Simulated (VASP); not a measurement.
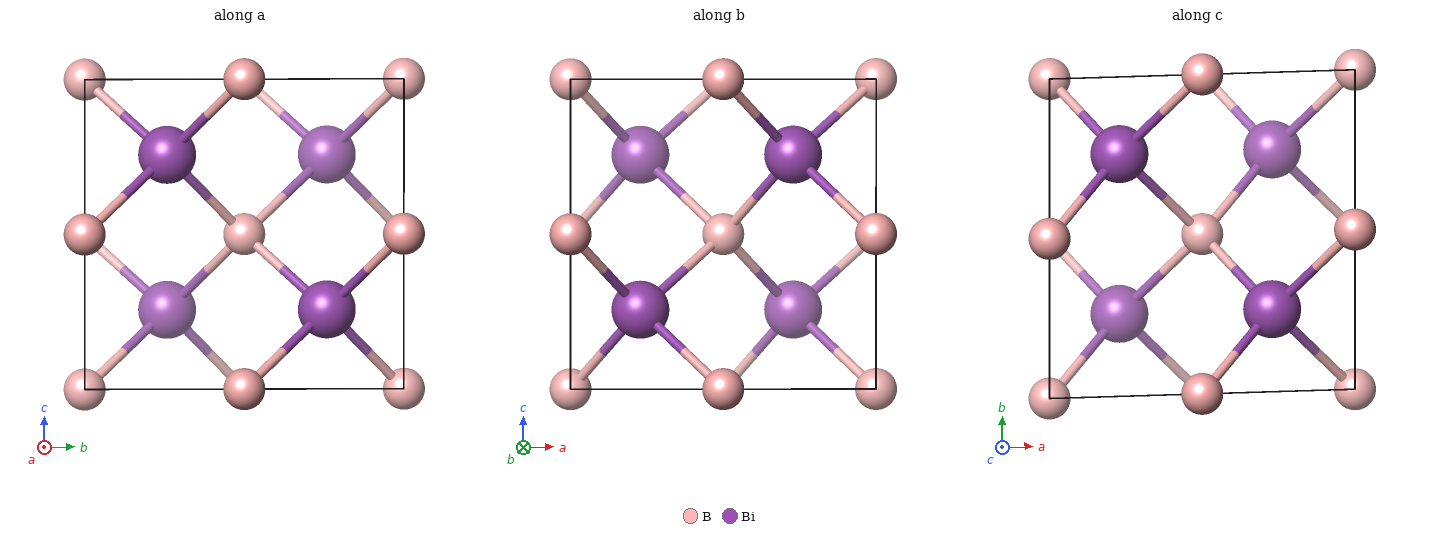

Drawn in the ball-and-stick manner and seen along the a axis, along the b axis and along the c axis. The frame is the drawn cell (a repeat of the simulation cell); atoms at its boundary are shown with their periodic copies.

Lattice parameters: a = 5.4311 Å, b = 5.6764 Å, c = 5.5072 Å, α = 89.852°, β = 89.949°, γ = 88.258°.

Give the structure in the form of a CIF in P1 with every atom of the cell, with free fractional coordinates to two decimals.

Answer.
```cif
data_structure
_symmetry_space_group_name_H-M 'P 1'
_symmetry_Int_Tables_number 1
_cell_length_a 5.4311
_cell_length_b 5.6764
_cell_length_c 5.5072
_cell_angle_alpha 89.852
_cell_angle_beta 89.949
_cell_angle_gamma 88.258
_cell_volume 169.70
loop_
_atom_site_label
_atom_site_type_symbol
_atom_site_fract_x
_atom_site_fract_y
_atom_site_fract_z
_atom_site_occupancy
B1 B 0.50 0.00 0.00 1
B2 B 0.00 0.50 0.00 1
B3 B 0.50 0.50 0.50 1
Bi1 Bi 0.73 0.76 0.26 1
B4 B 0.00 0.00 0.50 1
Bi2 Bi 0.23 0.26 0.26 1
Bi3 Bi 0.73 0.26 0.76 1
Bi4 Bi 0.23 0.76 0.76 1
```

Provenance: a structure type filled with these elements by a generator (whether the compound takes this form wasn't checked). Earlier steps of the study may have refined or changed the cell and positions. It was run through VASP as a DFT input.

At this level of theory the cell isn't at rest (force components up to 1.1 eV/Å), so its distances can differ from those at equilibrium, the more so the softer the solid.
